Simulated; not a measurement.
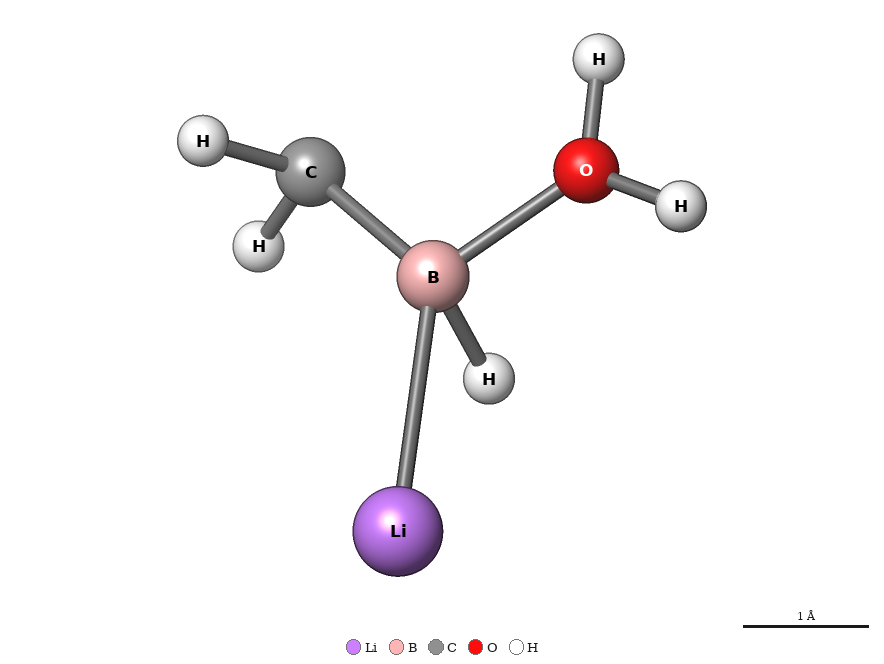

Starting geometry of the run.

Input:

```yaml
crystal:
  periodic: [false, false, false]
  atoms:
    - {symbol: Li, position_ang: [-2.505416, 0.240410, -1.326544]}
    - {symbol: B, position_ang: [-0.578883, -0.047187, -0.241040]}
    - {symbol: C, position_ang: [0.728633, 0.777851, -0.354852]}
    - {symbol: O, position_ang: [-0.323036, -1.114290, 0.796255]}
    - {symbol: H, position_ang: [1.000793, 0.934412, -1.403306]}
    - {symbol: H, position_ang: [0.523516, 1.785458, 0.033516]}
    - {symbol: H, position_ang: [-0.667206, -0.714597, -1.173383]}
    - {symbol: H, position_ang: [-0.993415, -1.752506, 1.070044]}
    - {symbol: H, position_ang: [0.532902, -1.220895, 1.254101]}
basis:
  gaussian: {orbitals: def2-SVP}
total_charge: 1
hamiltonian: {xc: pbe, dispersion: d4}
relax: {f_tol: 0.03, max_steps: 250}
```

It was started with:

```sh
dft run in.yaml --threads 2 --pin off --events-out ev --progress --plain --max-ram 4352MiB
```

Output (its end):

```
881 factors; their error is unknown
mean field -4032.02778238 eV, -148.1742879959 hartree, gradient 1.7e-5 eV, S^2 0.000000; 1 other end points of the search recorded, 0 dependent functions left out
the calculation of the forces begins
reference -4032.02784572 eV, -148.1742903235 hartree; 13, 13 occupied and 63, 63 virtual orbitals, 881 factors
Total energy: -4032.12593565 eV, -148.1778950619 hartree
Atom 0 at    -1.680115     1.619074    -1.265595 Å, force     0.002681     0.000959     0.004905 eV/Å
Atom 1 at    -0.325435    -0.590550    -0.459837 Å, force    -0.002225     0.012985    -0.004108 eV/Å
Atom 2 at     0.117821     0.778026    -0.650699 Å, force     0.004193    -0.007658     0.007508 eV/Å
Atom 3 at    -0.426574    -1.119972     0.993553 Å, force    -0.005726     0.015011     0.005841 eV/Å
Atom 4 at     0.472277     1.056443    -1.665147 Å, force     0.002411    -0.002266    -0.002634 eV/Å
Atom 5 at     0.540838     1.417456     0.147647 Å, force    -0.009776    -0.000778    -0.006760 eV/Å
Atom 6 at    -0.703958    -1.463365    -1.206322 Å, force    -0.000824    -0.006789    -0.014676 eV/Å
Atom 7 at    -0.458038    -2.093254     1.110382 Å, force     0.003004    -0.009997     0.000466 eV/Å
Atom 8 at     0.181071    -0.715201     1.650809 Å, force     0.006261    -0.001467     0.009459 eV/Å
Dipole moment:    -0.853790     0.480327     0.052346 e Å
```

The run behind this (9 atoms in its input) took 19 s of wall time on 2 threads of Arm Neoverse V2. The host was shared, so the time is rough. The program was a development build.
